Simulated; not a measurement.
SnO2: single-point calculation

SnO2 (3 atoms in the cell), computed with DFT, PBE, dispersion d3bj, plane waves, PAW.

The structure was made by a generator, so it may or may not be a known phase. The run did not end well.

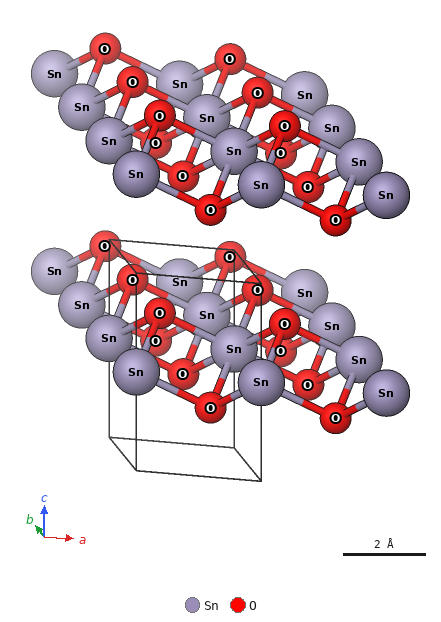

**Figure 1.** The structure as given in the input (ball-and-stick view of the cell of the calculation, repeated 2 × 3 × 2, seen slightly off an axis). Near neighbours in the crystal (not all of them lie inside the picture): Sn has 6 O at 2.12 Å; O has 3 Sn at 2.12 Å.

## Input
```yaml
crystal:
  lattice:
    - [3.2256811044, 0.0, 0.0]
    - [-1.6128405522, 2.7935217809, 0.0]
    - [0.0, 0.0, 5.0246228046]
  atoms:
    - { symbol: Sn, position: [0.0, 0.0, 0.5], spin: -4.0 }
    - { symbol: O, position: [0.3333333333, 0.6666666667, 0.7014383471], spin: 4.0 }
    - { symbol: O, position: [0.6666666667, 0.3333333333, 0.2985616529], spin: 0.5 }
basis:
  ecutwfc: 420
kpoints:
  mp_grid: { grid: [15, 15, 8] }
hamiltonian:
  xc: pbe
  dispersion: d3bj
scf:
  occupations: { method: gaussian, width: 0.02 }
output:
  forces: true
  eigenvalues: true
  stress: true
magnetization:
  spin_polarized: true
```

Command:
```bash
dft run input.yaml --threads 1 --pin off --max-ram 2048MiB --backend cpu --events-out ev --progress --plain --runs-dir out
```

## The program's output
```
Engine: dft, aarch64-unknown-linux-gnu
Pseudopotentials: kind: paw
Pseudopotential: Sn, paw, valence charge 14, recommended cutoff 420 eV (normal), Sn.paw
Pseudopotential: O, paw, valence charge 6, recommended cutoff 420 eV (normal), O.paw
Functional definition: PBE
  parameter kappa = 0.804
  parameter beta = 0.06672455060314922
  exchange = pbe_x(kappa = kappa, mu = beta*pi^2/3)
  correlation = pbe_c(beta = beta)
Crystal: 3 atoms, lattice volume = 45.277 Å³
Basis set: ecut = 420 eV, 905 PW (Γ), exchange–correlation on 48×48×72 points (8 copies of the dense FFT grid, shifted against one another)
Bands: 22, of which v1, the nominal top of the filled ones, is band 13 counted from 1 (12 counted from 0)
Symmetry: 6 space group operations
Space group: P3m1 (ITA 156), of the structure as read, at distance tolerance 3.6e-5 Å
Magnetic group: BNS 156.49 (UNI 1279), of the structure as read, at distance tolerance 3.6e-5 Å
k-points: 192 of 1800 (time reversal used)
Non-local potential: Sn, projectors of the file, l = 0: 2, l = 1: 2, l = 2: 2, l = 3: 2
Non-local potential: O, projectors of the file, l = 0: 2, l = 1: 2, l = 2: 1
PAW form: soft (Blöchl's): semilocal exchange-correlation on the pseudo side does not see the compensation charge
PAW one-centre angular grid: Sn, 590 points (default); XC on 64 Gauss nodes
PAW one-centre angular grid: O, 110 points (default); XC on 64 Gauss nodes
Initial density: superposition of atomic densities (chi_scale 0.1, normalization cell, long waves kept (reshape's long-wave potential 0.12 eV rms))
Starting moments: Σ|m| = 8.5 μB on 3 of 3 sites
Initial wavefunctions: pseudopotential atomic-orbital guess
Functional: x = pbe(κ = 0.804, μ = 0.2195149727645171), c = pbe(β = 0.06672455060314922)
SCF iter   1: F=—  HF=-7152.804978 eV  |F-HF|=—  |Δ(HF+E_count)|=         —  Δρ=2.30e-1 (↑2.30e-1 ↓2.03e-1)  dr2=1.64e0  dr2_m=1.91e1  M=0.003 μB ∫|m|=1.352 μB  β_m=0.30  ethr=3.10e-3  ⟨swp⟩=6.0  Hψ=44485  notcnv=0  defer=2
preconditioner: auto → none  [insulator: Δε(μ)=0.027 eV  Ē_g=24.302 eV  σ=0.020 eV  W_gap=0.65  n_scr=8 (ndim 8)  ℏωp=28.1 eV  f_vac=0.147  D(μ)=0.13/eV (n_scr^D=0)  ε∞_Penn≈2.3]
SCF iter   2: F=—  HF=-7155.519470 eV  |F-HF|=—  |Δ(HF+E_count)|=    2.71e0  Δρ=1.62e-1 (↑1.62e-1 ↓1.59e-1)  dr2=6.55e-1  dr2_m=1.05e1  M=0.000 μB ∫|m|=0.990 μB  β_m=0.30  ethr=3.10e-3  ⟨swp⟩=2.9  Hψ=17297  notcnv=0  defer=914
SCF iter   3: F=—  HF=-7157.066732 eV  |F-HF|=—  |Δ(HF+E_count)|=    1.55e0  Δρ=1.22e-1 (↑1.22e-1 ↓1.13e-1)  dr2=1.83e-1  dr2_m=5.65e0  M=0.000 μB ∫|m|=0.790 μB  β_m=0.30  ethr=2.52e-3  ⟨swp⟩=2.0  Hψ=12815  notcnv=0  defer=913
SCF iter   4: F=—  HF=-7157.927883 eV  |F-HF|=—  |Δ(HF+E_count)|=   8.61e-1  Δρ=8.97e-2 (↑8.97e-2 ↓8.29e-2)  dr2=3.02e-2  dr2_m=3.08e0  M=0.000 μB ∫|m|=0.619 μB  β_m=0.30  ethr=7.05e-4  ⟨swp⟩=2.9  Hψ=16586  notcnv=0  defer=913
SCF iter   5: F=—  HF=-7158.401429 eV  |F-HF|=—  |Δ(HF+E_count)|=   4.74e-1  Δρ=6.60e-2 (↑6.21e-2 ↓6.60e-2)  dr2=2.54e-2  dr2_m=1.70e0  M=0.000 μB ∫|m|=0.479 μB  β_m=0.30  ethr=1.16e-4  ⟨swp⟩=3.1  Hψ=14428  notcnv=0  defer=910
SCF iter   6: F=—  HF=-7158.665323 eV  |F-HF|=—  |Δ(HF+E_count)|=   2.64e-1  Δρ=4.88e-2 (↑4.65e-2 ↓4.88e-2)  dr2=6.12e-3  dr2_m=9.42e-1  M=0.000 μB ∫|m|=0.377 μB  β_m=0.30  ethr=9.79e-5  ⟨swp⟩=2.2  Hψ=13522  notcnv=0  defer=908
SCF iter   7: F=—  HF=-7158.814769 eV  |F-HF|=—  |Δ(HF+E_count)|=   1.49e-1  Δρ=3.58e-2 (↑3.58e-2 ↓3.56e-2)  dr2=1.14e-4  dr2_m=5.29e-1  M=0.000 μB ∫|m|=0.298 μB  β_m=0.30  ethr=2.36e-5  ⟨swp⟩=2.6  Hψ=14002  notcnv=0  defer=908
SCF iter   8: F=—  HF=-7158.900907 eV  |F-HF|=—  |Δ(HF+E_count)|=   8.61e-2  Δρ=2.70e-2 (↑2.70e-2 ↓2.69e-2)  dr2=1.82e-5  dr2_m=3.01e-1  M=0.000 μB ∫|m|=0.236 μB  β_m=0.30  ethr=4.39e-7  ⟨swp⟩=3.0  Hψ=18463  notcnv=0  defer=907
Mixer restart at iter 8: flushing history
spin-set hold released at iteration 8 (site moments contracting): the magnetisation degrees of freedom join the quasi-Newton model from the next iteration; the mixer history was flushed
SCF iter   9: F=—  HF=-7158.951132 eV  |F-HF|=—  |Δ(HF+E_count)|=   5.02e-2  Δρ=2.06e-2 (↑2.03e-2 ↓2.06e-2)  dr2=5.48e-5  dr2_m=1.73e-1  M=0.000 μB ∫|m|=0.186 μB  β_m=0.65  ethr=6.99e-8  ⟨swp⟩=3.4  Hψ=18633  notcnv=0  defer=907
SCF iter  10: F=—  HF=-7159.026096 eV  |F-HF|=—  |Δ(HF+E_count)|=   7.50e-2  Δρ=3.65e-3 (↑3.65e-3 ↓1.35e-3)  dr2=7.51e-3  dr2_m=1.51e-3  M=0.000 μB ∫|m|=0.024 μB  β_m=0.67  ethr=6.99e-8  ⟨swp⟩=4.9  Hψ=25785  notcnv=0  defer=907
SCF iter  11: F=—  HF=-7159.027032 eV  |F-HF|=—  |Δ(HF+E_count)|=   9.35e-4  Δρ=3.20e-3 (↑1.59e-3 ↓3.20e-3)  dr2=9.39e-3  dr2_m=5.88e-4  M=0.000 μB ∫|m|=0.015 μB  β_m=0.56  ethr=6.99e-8  ⟨swp⟩=3.9  Hψ=22532  notcnv=0  defer=908
SCF iter  12: F=—  HF=-7159.025550 eV  |F-HF|=—  |Δ(HF+E_count)|=   1.48e-3  Δρ=4.87e-4 (↑4.87e-4 ↓4.40e-4)  dr2=1.46e-4  dr2_m=5.18e-5  M=0.000 μB ∫|m|=0.005 μB  β_m=0.53  ethr=6.99e-8  ⟨swp⟩=3.2  Hψ=18075  notcnv=0  defer=908
SCF iter  13: F=—  HF=-7159.025555 eV  |F-HF|=—  |Δ(HF+E_count)|=   4.68e-6  Δρ=2.53e-4 (↑1.94e-4 ↓2.53e-4)  dr2=5.65e-5  dr2_m=6.30e-6  M=0.000 μB ∫|m|=0.002 μB  β_m=0.44  ethr=6.99e-8  ⟨swp⟩=3.1  Hψ=13681  notcnv=0  defer=908
SCF iter  14: F=—  HF=-7159.025530 eV  |F-HF|=—  |Δ(HF+E_count)|=   2.46e-5  Δρ=5.57e-5 (↑4.71e-5 ↓5.57e-5)  dr2=6.43e-8  dr2_m=1.09e-6  M=0.000 μB ∫|m|=0.001 μB  β_m=0.72  ethr=6.99e-8  ⟨swp⟩=2.0  Hψ=10617  notcnv=0  defer=908
SCF iter  15: F=—  HF=-7159.025531 eV  |F-HF|=—  |Δ(HF+E_count)|=   7.90e-7  Δρ=9.11e-6 (↑6.21e-6 ↓9.11e-6)  dr2=1.28e-8  dr2_m=2.18e-8  M=0.000 μB ∫|m|=0.000 μB  β_m=0.77  ethr=2.47e-10  ⟨swp⟩=11.0  Hψ=43635  notcnv=0
```

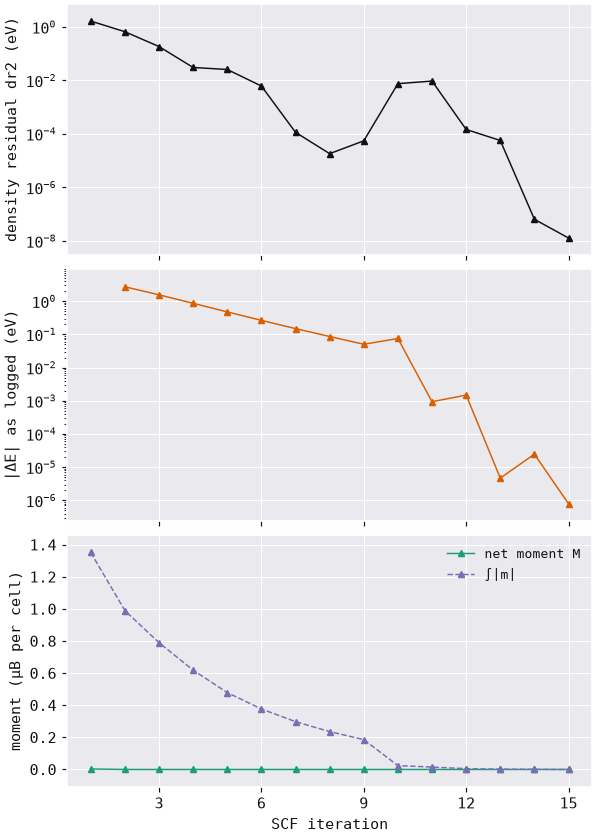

**Figure 2.** Convergence of the self-consistent field: density residual dr2, size of the energy change and magnetic moment against the SCF iteration. The run ended after 15 iterations. The net moment stays at 0.0 μB per cell, and ∫|m| falls to zero.

```
Error: SIGTERM received: cancelled by the caller after 15 completed SCF iterations
```

## What the run reported

```tsv
quantity	value
outcome	stopped at the time limit
space group (tolerance 0.01 Å)	P-3m1 (164)
hardware	1 thread of Arm Neoverse V2, 112 GiB of memory available, shared host
wall time	53 s
peak memory	0.58 GiB
```

Settings chosen away from the usual ones: kpoints.mp_grid.grid set to [15, 15, 8] (from [12, 12, 6]); magnetization set to {"spin_polarized": true}. The run was cut off by its time limit, so the output is incomplete.
